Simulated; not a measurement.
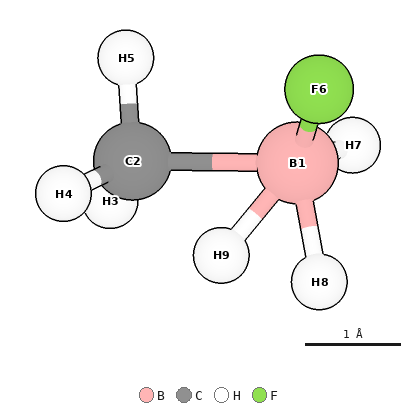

Figure 1. The structure as given in the input (ball-and-stick view, seen at a tilt; atoms are numbered from 1 in the order of the input).

Molecular dynamics, with input and output: CH₆BF (part 1 of 3)

The run: molecular dynamics of CH₆BF. Method and program: RKS B3LYP/def2-TZVP.

It belongs to a series of runs on one base structure; here: dynamics from the highest image of the converged band. Figures and captions count atoms from 1; the log counts them from 0 in places.

### Input
```yaml
crystal:
  periodic: [false, false, false]
  atoms:
    - { symbol: B, position_ang: [-0.056718, -0.315653, 0.177904] }
    - { symbol: C, position_ang: [-0.020396, -0.027404, 1.932719] }
    - { symbol: H, position_ang: [-0.993646, -0.110218, 2.412583] }
    - { symbol: H, position_ang: [0.745062, -0.508422, 2.546173] }
    - { symbol: H, position_ang: [0.252944, 1.023207, 1.845304] }
    - { symbol: F, position_ang: [1.138225, 0.069291, -0.376036] }
    - { symbol: H, position_ang: [-1.093023, 0.114423, -0.216524] }
    - { symbol: H, position_ang: [-0.186738, -1.610662, 0.088463] }
    - { symbol: H, position_ang: [-0.023412, -1.206564, 1.077313] }
basis:
  gaussian: { orbitals: def2-TZVP }
hamiltonian:
  xc: b3lyp
md:
  timestep: 0.5
  n_steps: 200
  ensemble: nve
  temperature: 100.0
  initial_velocities: maxwell_boltzmann
  seed: 4744
```

Hardware: 4 threads of Arm Neoverse V1, 24 GiB of memory available, shared host.

Launch command:
```bash
dft run input.yaml --threads 4 --pin off --max-ram 5120MiB --backend cpu --events-out ev --progress --plain --runs-dir out
```

### Log
```
Engine: dft, aarch64-unknown-linux-gnu
Functional definition: B3LYP
  parameter a0 = 0.2
  parameter ax = 0.72
  parameter ac = 0.81
  exchange = (1 - a0 - ax)*slater_x + ax*b88_x + a0*exact_x
  correlation = (1 - ac)*vwn_rpa_c + ac*lyp_c
769 factors; their error is unknown
mean field evaluation 1: about -4523.4481 eV, gradient 5.5e1 eV
mean field evaluation 2: about -4519.1691 eV, gradient 6.9e1 eV
mean field evaluation 4: about -4529.7372 eV, gradient 3.3e0 eV
mean field evaluation 8: about -4529.7546 eV, gradient 2.9e-2 eV
mean field evaluation 16: about -4529.7524 eV, gradient 7.1e-6 eV
mean field -4529.75237003 eV, -166.4653292223 hartree, gradient 7.1e-6 eV, S^2 0.000000; 0 other end points of the search recorded, 0 dependent functions left out
the calculation of the forces begins
reference -4529.75260275 eV, -166.4653377745 hartree; 13, 13 occupied and 116, 116 virtual orbitals, 769 factors
md step     0: t =     0.00 fs  T =   100.0 K  F+E_penalty+E_count = -4529.75237003 eV  E_kin = 0.090482 eV  conserved = -4529.66188803 eV  (26 SCF iters)
these checks for a lower state are left out or cut short: starts, cluster_reference, orbital_swaps, neighbouring_geometries, increment
769 factors; their error is unknown
mean field -4529.75064195 eV, -166.4652657163 hartree, gradient 2.4e-5 eV, S^2 0.000000; 0 other end points of the search recorded, 0 dependent functions left out
the calculation of the forces begins
reference -4529.75087449 eV, -166.4652742620 hartree; 13, 13 occupied and 116, 116 virtual orbitals, 769 factors
md step     1: t =     0.50 fs  T =    98.1 K  F+E_penalty+E_count = -4529.75064195 eV  E_kin = 0.088777 eV  conserved = -4529.66186458 eV  (30 SCF iters)
[... from here on the SCF iterations and repeated set-up lines of each step are left out, up to the last step ...]
md step     2: t =     1.00 fs  T =    92.9 K  F+E_penalty+E_count = -4529.74588561 eV  E_kin = 0.084088 eV  conserved = -4529.66179798 eV  (30 SCF iters)
md step     3: t =     1.50 fs  T =    85.6 K  F+E_penalty+E_count = -4529.73915282 eV  E_kin = 0.077448 eV  conserved = -4529.66170477 eV  (30 SCF iters)
md step     4: t =     2.00 fs  T =    77.7 K  F+E_penalty+E_count = -4529.73191263 eV  E_kin = 0.070304 eV  conserved = -4529.66160833 eV  (30 SCF iters)
md step     5: t =     2.50 fs  T =    70.9 K  F+E_penalty+E_count = -4529.72568442 eV  E_kin = 0.064152 eV  conserved = -4529.66153200 eV  (30 SCF iters)
md step     6: t =     3.00 fs  T =    66.5 K  F+E_penalty+E_count = -4529.72167589 eV  E_kin = 0.060185 eV  conserved = -4529.66149105 eV  (30 SCF iters)
md step     7: t =     3.50 fs  T =    65.3 K  F+E_penalty+E_count = -4529.72054319 eV  E_kin = 0.059055 eV  conserved = -4529.66148838 eV  (30 SCF iters)
md step     8: t =     4.00 fs  T =    67.2 K  F+E_penalty+E_count = -4529.72234398 eV  E_kin = 0.060829 eV  conserved = -4529.66151462 eV  (30 SCF iters)
md step     9: t =     4.50 fs  T =    72.0 K  F+E_penalty+E_count = -4529.72668143 eV  E_kin = 0.065129 eV  conserved = -4529.66155271 eV  (30 SCF iters)
md step    10: t =     5.00 fs  T =    78.9 K  F+E_penalty+E_count = -4529.73297070 eV  E_kin = 0.071386 eV  conserved = -4529.66158432 eV  (30 SCF iters)
md step    11: t =     5.50 fs  T =    87.5 K  F+E_penalty+E_count = -4529.74072903 eV  E_kin = 0.079134 eV  conserved = -4529.66159507 eV  (30 SCF iters)
md step    12: t =     6.00 fs  T =    97.5 K  F+E_penalty+E_count = -4529.74980486 eV  E_kin = 0.088227 eV  conserved = -4529.66157806 eV  (29 SCF iters)
md step    13: t =     6.50 fs  T =   109.4 K  F+E_penalty+E_count = -4529.76049352 eV  E_kin = 0.098959 eV  conserved = -4529.66153445 eV  (29 SCF iters)
md step    14: t =     7.00 fs  T =   123.8 K  F+E_penalty+E_count = -4529.77352477 eV  E_kin = 0.112052 eV  conserved = -4529.66147304 eV  (29 SCF iters)
md step    15: t =     7.50 fs  T =   142.0 K  F+E_penalty+E_count = -4529.78992906 eV  E_kin = 0.128520 eV  conserved = -4529.66140931 eV  (29 SCF iters)
md step    16: t =     8.00 fs  T =   165.2 K  F+E_penalty+E_count = -4529.81080138 eV  E_kin = 0.149438 eV  conserved = -4529.66136372 eV  (29 SCF iters)
md step    17: t =     8.50 fs  T =   194.1 K  F+E_penalty+E_count = -4529.83699181 eV  E_kin = 0.175633 eV  conserved = -4529.66135917 eV  (27 SCF iters)
md step    18: t =     9.00 fs  T =   229.2 K  F+E_penalty+E_count = -4529.86876524 eV  E_kin = 0.207348 eV  conserved = -4529.66141735 eV  (29 SCF iters)
md step    19: t =     9.50 fs  T =   269.6 K  F+E_penalty+E_count = -4529.90549054 eV  E_kin = 0.243937 eV  conserved = -4529.66155374 eV  (29 SCF iters)
md step    20: t =    10.00 fs  T =   313.5 K  F+E_penalty+E_count = -4529.94543880 eV  E_kin = 0.283668 eV  conserved = -4529.66177046 eV  (29 SCF iters)
md step    21: t =    10.50 fs  T =   357.8 K  F+E_penalty+E_count = -4529.98579296 eV  E_kin = 0.323745 eV  conserved = -4529.66204813 eV  (29 SCF iters)
md step    22: t =    11.00 fs  T =   398.6 K  F+E_penalty+E_count = -4530.02298915 eV  E_kin = 0.360653 eV  conserved = -4529.66233654 eV  (29 SCF iters)
md step    23: t =    11.50 fs  T =   432.1 K  F+E_penalty+E_count = -4530.05351195 eV  E_kin = 0.390961 eV  conserved = -4529.66255048 eV  (29 SCF iters)
md step    24: t =    12.00 fs  T =   456.0 K  F+E_penalty+E_count = -4530.07517700 eV  E_kin = 0.412594 eV  conserved = -4529.66258313 eV  (29 SCF iters)
md step    25: t =    12.50 fs  T =   471.1 K  F+E_penalty+E_count = -4530.08865728 eV  E_kin = 0.426304 eV  conserved = -4529.66235371 eV  (29 SCF iters)
md step    26: t =    13.00 fs  T =   482.6 K  F+E_penalty+E_count = -4530.09852206 eV  E_kin = 0.436637 eV  conserved = -4529.66188542 eV  (29 SCF iters)
md step    27: t =    13.50 fs  T =   498.8 K  F+E_penalty+E_count = -4530.11267897 eV  E_kin = 0.451320 eV  conserved = -4529.66135942 eV  (29 SCF iters)
md step    28: t =    14.00 fs  T =   528.8 K  F+E_penalty+E_count = -4530.13953419 eV  E_kin = 0.478475 eV  conserved = -4529.66105962 eV  (29 SCF iters)
md step    29: t =    14.50 fs  T =   577.6 K  F+E_penalty+E_count = -4530.18378512 eV  E_kin = 0.522593 eV  conserved = -4529.66119219 eV  (29 SCF iters)
md step    30: t =    15.00 fs  T =   642.9 K  F+E_penalty+E_count = -4530.24344857 eV  E_kin = 0.581727 eV  conserved = -4529.66172175 eV  (29 SCF iters)
md step    31: t =    15.50 fs  T =   716.2 K  F+E_penalty+E_count = -4530.31041280 eV  E_kin = 0.648019 eV  conserved = -4529.66239340 eV  (29 SCF iters)
md step    32: t =    16.00 fs  T =   786.1 K  F+E_penalty+E_count = -4530.37419916 eV  E_kin = 0.711280 eV  conserved = -4529.66291878 eV  (29 SCF iters)
md step    33: t =    16.50 fs  T =   843.4 K  F+E_penalty+E_count = -4530.42630851 eV  E_kin = 0.763167 eV  conserved = -4529.66314199 eV  (29 SCF iters)
md step    34: t =    17.00 fs  T =   883.8 K  F+E_penalty+E_count = -4530.46271956 eV  E_kin = 0.799650 eV  conserved = -4529.66306932 eV  (29 SCF iters)
md step    35: t =    17.50 fs  T =   907.6 K  F+E_penalty+E_count = -4530.48398470 eV  E_kin = 0.821184 eV  conserved = -4529.66280055 eV  (29 SCF iters)
md step    36: t =    18.00 fs  T =   918.8 K  F+E_penalty+E_count = -4530.49383637 eV  E_kin = 0.831386 eV  conserved = -4529.66245041 eV  (26 SCF iters)
md step    37: t =    18.50 fs  T =   923.2 K  F+E_penalty+E_count = -4530.49745839 eV  E_kin = 0.835353 eV  conserved = -4529.66210561 eV  (29 SCF iters)
md step    38: t =    19.00 fs  T =   926.5 K  F+E_penalty+E_count = -4530.50010717 eV  E_kin = 0.838291 eV  conserved = -4529.66181648 eV  (29 SCF iters)
md step    39: t =    19.50 fs  T =   933.5 K  F+E_penalty+E_count = -4530.50625978 eV  E_kin = 0.844653 eV  conserved = -4529.66160631 eV  (29 SCF iters)
md step    40: t =    20.00 fs  T =   947.9 K  F+E_penalty+E_count = -4530.51918638 eV  E_kin = 0.857703 eV  conserved = -4529.66148375 eV  (29 SCF iters)
md step    41: t =    20.50 fs  T =   971.8 K  F+E_penalty+E_count = -4530.54077207 eV  E_kin = 0.879319 eV  conserved = -4529.66145282 eV  (29 SCF iters)
md step    42: t =    21.00 fs  T =  1005.6 K  F+E_penalty+E_count = -4530.57143953 eV  E_kin = 0.909921 eV  conserved = -4529.66151828 eV  (29 SCF iters)
md step    43: t =    21.50 fs  T =  1048.2 K  F+E_penalty+E_count = -4530.61008741 eV  E_kin = 0.948401 eV  conserved = -4529.66168689 eV  (29 SCF iters)
md step    44: t =    22.00 fs  T =  1096.4 K  F+E_penalty+E_count = -4530.65402613 eV  E_kin = 0.992063 eV  conserved = -4529.66196348 eV  (29 SCF iters)
md step    45: t =    22.50 fs  T =  1145.7 K  F+E_penalty+E_count = -4530.69897312 eV  E_kin = 1.036633 eV  conserved = -4529.66233968 eV  (29 SCF iters)
md step    46: t =    23.00 fs  T =  1189.7 K  F+E_penalty+E_count = -4530.73927879 eV  E_kin = 1.076505 eV  conserved = -4529.66277359 eV  (29 SCF iters)
md step    47: t =    23.50 fs  T =  1221.8 K  F+E_penalty+E_count = -4530.76868338 eV  E_kin = 1.105519 eV  conserved = -4529.66316436 eV  (29 SCF iters)
md step    48: t =    24.00 fs  T =  1236.3 K  F+E_penalty+E_count = -4530.78194842 eV  E_kin = 1.118606 eV  conserved = -4529.66334281 eV  (29 SCF iters)
md step    49: t =    24.50 fs  T =  1231.5 K  F+E_penalty+E_count = -4530.77740981 eV  E_kin = 1.114287 eV  conserved = -4529.66312299 eV  (29 SCF iters)
md step    50: t =    25.00 fs  T =  1212.5 K  F+E_penalty+E_count = -4530.75957929 eV  E_kin = 1.097135 eV  conserved = -4529.66244456 eV  (29 SCF iters)
md step    51: t =    25.50 fs  T =  1191.5 K  F+E_penalty+E_count = -4530.73967197 eV  E_kin = 1.078135 eV  conserved = -4529.66153705 eV  (29 SCF iters)
md step    52: t =    26.00 fs  T =  1183.6 K  F+E_penalty+E_count = -4530.73186304 eV  E_kin = 1.070968 eV  conserved = -4529.66089471 eV  (29 SCF iters)
md step    53: t =    26.50 fs  T =  1199.1 K  F+E_penalty+E_count = -4530.74593283 eV  E_kin = 1.084995 eV  conserved = -4529.66093749 eV  (29 SCF iters)
md step    54: t =    27.00 fs  T =  1237.4 K  F+E_penalty+E_count = -4530.78121825 eV  E_kin = 1.119583 eV  conserved = -4529.66163553 eV  (25 SCF iters)
md step    55: t =    27.50 fs  T =  1287.0 K  F+E_penalty+E_count = -4530.82706543 eV  E_kin = 1.164530 eV  conserved = -4529.66253592 eV  (29 SCF iters)
md step    56: t =    28.00 fs  T =  1333.1 K  F+E_penalty+E_count = -4530.86941382 eV  E_kin = 1.206257 eV  conserved = -4529.66315697 eV  (29 SCF iters)
md step    57: t =    28.50 fs  T =  1364.6 K  F+E_penalty+E_count = -4530.89802826 eV  E_kin = 1.234730 eV  conserved = -4529.66329870 eV  (29 SCF iters)
md step    58: t =    29.00 fs  T =  1377.9 K  F+E_penalty+E_count = -4530.90981686 eV  E_kin = 1.246776 eV  conserved = -4529.66304115 eV  (29 SCF iters)
md step    59: t =    29.50 fs  T =  1376.4 K  F+E_penalty+E_count = -4530.90796193 eV  E_kin = 1.245384 eV  conserved = -4529.66257838 eV  (30 SCF iters)
md step    60: t =    30.00 fs  T =  1367.2 K  F+E_penalty+E_count = -4530.89912802 eV  E_kin = 1.237044 eV  conserved = -4529.66208397 eV  (29 SCF iters)
md step    61: t =    30.50 fs  T =  1358.4 K  F+E_penalty+E_count = -4530.89077728 eV  E_kin = 1.229112 eV  conserved = -4529.66166495 eV  (29 SCF iters)
md step    62: t =    31.00 fs  T =  1357.2 K  F+E_penalty+E_count = -4530.88939745 eV  E_kin = 1.228025 eV  conserved = -4529.66137215 eV  (29 SCF iters)
md step    63: t =    31.50 fs  T =  1368.6 K  F+E_penalty+E_count = -4530.89958014 eV  E_kin = 1.238354 eV  conserved = -4529.66122613 eV  (29 SCF iters)
md step    64: t =    32.00 fs  T =  1395.2 K  F+E_penalty+E_count = -4530.92360086 eV  E_kin = 1.262363 eV  conserved = -4529.66123798 eV  (29 SCF iters)
md step    65: t =    32.50 fs  T =  1436.5 K  F+E_penalty+E_count = -4530.96119825 eV  E_kin = 1.299779 eV  conserved = -4529.66141888 eV  (29 SCF iters)
md step    66: t =    33.00 fs  T =  1489.4 K  F+E_penalty+E_count = -4531.00941453 eV  E_kin = 1.347638 eV  conserved = -4529.66177617 eV  (29 SCF iters)
md step    67: t =    33.50 fs  T =  1547.6 K  F+E_penalty+E_count = -4531.06255845 eV  E_kin = 1.400263 eV  conserved = -4529.66229568 eV  (29 SCF iters)
md step    68: t =    34.00 fs  T =  1602.2 K  F+E_penalty+E_count = -4531.11256687 eV  E_kin = 1.449658 eV  conserved = -4529.66290924 eV  (29 SCF iters)
md step    69: t =    34.50 fs  T =  1643.2 K  F+E_penalty+E_count = -4531.15023292 eV  E_kin = 1.486772 eV  conserved = -4529.66346083 eV  (29 SCF iters)
md step    70: t =    35.00 fs  T =  1662.3 K  F+E_penalty+E_count = -4531.16774465 eV  E_kin = 1.504038 eV  conserved = -4529.66370633 eV  (29 SCF iters)
md step    71: t =    35.50 fs  T =  1656.7 K  F+E_penalty+E_count = -4531.16239530 eV  E_kin = 1.498988 eV  conserved = -4529.66340706 eV  (29 SCF iters)
md step    72: t =    36.00 fs  T =  1632.8 K  F+E_penalty+E_count = -4531.13991937 eV  E_kin = 1.477380 eV  conserved = -4529.66253952 eV  (25 SCF iters)
md step    73: t =    36.50 fs  T =  1605.7 K  F+E_penalty+E_count = -4531.11437263 eV  E_kin = 1.452890 eV  conserved = -4529.66148231 eV  (30 SCF iters)
md step    74: t =    37.00 fs  T =  1592.9 K  F+E_penalty+E_count = -4531.10214006 eV  E_kin = 1.441255 eV  conserved = -4529.66088534 eV  (29 SCF iters)
md step    75: t =    37.50 fs  T =  1603.8 K  F+E_penalty+E_count = -4531.11232665 eV  E_kin = 1.451169 eV  conserved = -4529.66115804 eV  (29 SCF iters)
md step    76: t =    38.00 fs  T =  1634.3 K  F+E_penalty+E_count = -4531.14084259 eV  E_kin = 1.478763 eV  conserved = -4529.66207973 eV  (29 SCF iters)
md step    77: t =    38.50 fs  T =  1669.4 K  F+E_penalty+E_count = -4531.17354822 eV  E_kin = 1.510527 eV  conserved = -4529.66302072 eV  (29 SCF iters)
md step    78: t =    39.00 fs  T =  1693.1 K  F+E_penalty+E_count = -4531.19544177 eV  E_kin = 1.531954 eV  conserved = -4529.66348821 eV  (29 SCF iters)
md step    79: t =    39.50 fs  T =  1696.3 K  F+E_penalty+E_count = -4531.19822226 eV  E_kin = 1.534828 eV  conserved = -4529.66339398 eV  (29 SCF iters)
md step    80: t =    40.00 fs  T =  1679.0 K  F+E_penalty+E_count = -4531.18209574 eV  E_kin = 1.519162 eV  conserved = -4529.66293420 eV  (29 SCF iters)
md step    81: t =    40.50 fs  T =  1647.7 K  F+E_penalty+E_count = -4531.15319270 eV  E_kin = 1.490832 eV  conserved = -4529.66236085 eV  (29 SCF iters)
md step    82: t =    41.00 fs  T =  1611.4 K  F+E_penalty+E_count = -4531.11984246 eV  E_kin = 1.457992 eV  conserved = -4529.66185001 eV  (29 SCF iters)
md step    83: t =    41.50 fs  T =  1578.5 K  F+E_penalty+E_count = -4531.08978202 eV  E_kin = 1.428301 eV  conserved = -4529.66148079 eV  (29 SCF iters)
md step    84: t =    42.00 fs  T =  1555.6 K  F+E_penalty+E_count = -4531.06876903 eV  E_kin = 1.407502 eV  conserved = -4529.66126680 eV  (29 SCF iters)
md step    85: t =    42.50 fs  T =  1546.2 K  F+E_penalty+E_count = -4531.06021676 eV  E_kin = 1.399022 eV  conserved = -4529.66119443 eV  (30 SCF iters)
md step    86: t =    43.00 fs  T =  1551.7 K  F+E_penalty+E_count = -4531.06530341 eV  E_kin = 1.404054 eV  conserved = -4529.66124917 eV  (30 SCF iters)
md step    87: t =    43.50 fs  T =  1571.3 K  F+E_penalty+E_count = -4531.08315662 eV  E_kin = 1.421730 eV  conserved = -4529.66142664 eV  (30 SCF iters)
md step    88: t =    44.00 fs  T =  1601.7 K  F+E_penalty+E_count = -4531.11094049 eV  E_kin = 1.449211 eV  conserved = -4529.66172916 eV  (30 SCF iters)
md step    89: t =    44.50 fs  T =  1637.6 K  F+E_penalty+E_count = -4531.14389417 eV  E_kin = 1.481746 eV  conserved = -4529.66214843 eV  (29 SCF iters)
md step    90: t =    45.00 fs  T =  1672.1 K  F+E_penalty+E_count = -4531.17558567 eV  E_kin = 1.512950 eV  conserved = -4529.66263536 eV  (25 SCF iters)
md step    91: t =    45.50 fs  T =  1697.3 K  F+E_penalty+E_count = -4531.19882111 eV  E_kin = 1.535754 eV  conserved = -4529.66306702 eV  (29 SCF iters)
md step    92: t =    46.00 fs  T =  1706.9 K  F+E_penalty+E_count = -4531.20764586 eV  E_kin = 1.544403 eV  conserved = -4529.66324254 eV  (29 SCF iters)
md step    93: t =    46.50 fs  T =  1699.1 K  F+E_penalty+E_count = -4531.20038237 eV  E_kin = 1.537423 eV  conserved = -4529.66295929 eV  (29 SCF iters)
md step    94: t =    47.00 fs  T =  1680.2 K  F+E_penalty+E_count = -4531.18243845 eV  E_kin = 1.520245 eV  conserved = -4529.66219300 eV  (30 SCF iters)
md step    95: t =    47.50 fs  T =  1663.3 K  F+E_penalty+E_count = -4531.16623981 eV  E_kin = 1.504972 eV  conserved = -4529.66126830 eV  (29 SCF iters)
md step    96: t =    48.00 fs  T =  1663.6 K  F+E_penalty+E_count = -4531.16606794 eV  E_kin = 1.505304 eV  conserved = -4529.66076421 eV  (29 SCF iters)
md step    97: t =    48.50 fs  T =  1689.2 K  F+E_penalty+E_count = -4531.18950109 eV  E_kin = 1.528427 eV  conserved = -4529.66107436 eV  (29 SCF iters)
md step    98: t =    49.00 fs  T =  1734.9 K  F+E_penalty+E_count = -4531.23176673 eV  E_kin = 1.569735 eV  conserved = -4529.66203168 eV  (29 SCF iters)
md step    99: t =    49.50 fs  T =  1785.0 K  F+E_penalty+E_count = -4531.27817319 eV  E_kin = 1.615116 eV  conserved = -4529.66305760 eV  (29 SCF iters)
md step   100: t =    50.00 fs  T =  1822.4 K  F+E_penalty+E_count = -4531.31256762 eV  E_kin = 1.648919 eV  conserved = -4529.66364837 eV  (29 SCF iters)
md step   101: t =    50.50 fs  T =  1836.1 K  F+E_penalty+E_count = -4531.32500122 eV  E_kin = 1.661340 eV  conserved = -4529.66366115 eV  (29 SCF iters)
md step   102: t =    51.00 fs  T =  1824.7 K  F+E_penalty+E_count = -4531.31428105 eV  E_kin = 1.651037 eV  conserved = -4529.66324385 eV  (29 SCF iters)
md step   103: t =    51.50 fs  T =  1794.2 K  F+E_penalty+E_count = -4531.28608002 eV  E_kin = 1.623445 eV  conserved = -4529.66263510 eV  (29 SCF iters)
md step   104: t =    52.00 fs  T =  1754.4 K  F+E_penalty+E_count = -4531.24941337 eV  E_kin = 1.587382 eV  conserved = -4529.66203174 eV  (29 SCF iters)
md step   105: t =    52.50 fs  T =  1715.2 K  F+E_penalty+E_count = -4531.21354365 eV  E_kin = 1.551991 eV  conserved = -4529.66155220 eV  (30 SCF iters)
md step   106: t =    53.00 fs  T =  1685.1 K  F+E_penalty+E_count = -4531.18599869 eV  E_kin = 1.524747 eV  conserved = -4529.66125131 eV  (29 SCF iters)
```

Timing: the B3LYP/def2-TZVP dynamics run behind this (9 atoms in its input) took 2.9 min of wall time on 4 threads of Arm Neoverse V1. The machine was shared, so the time is rough. The program was a development build.
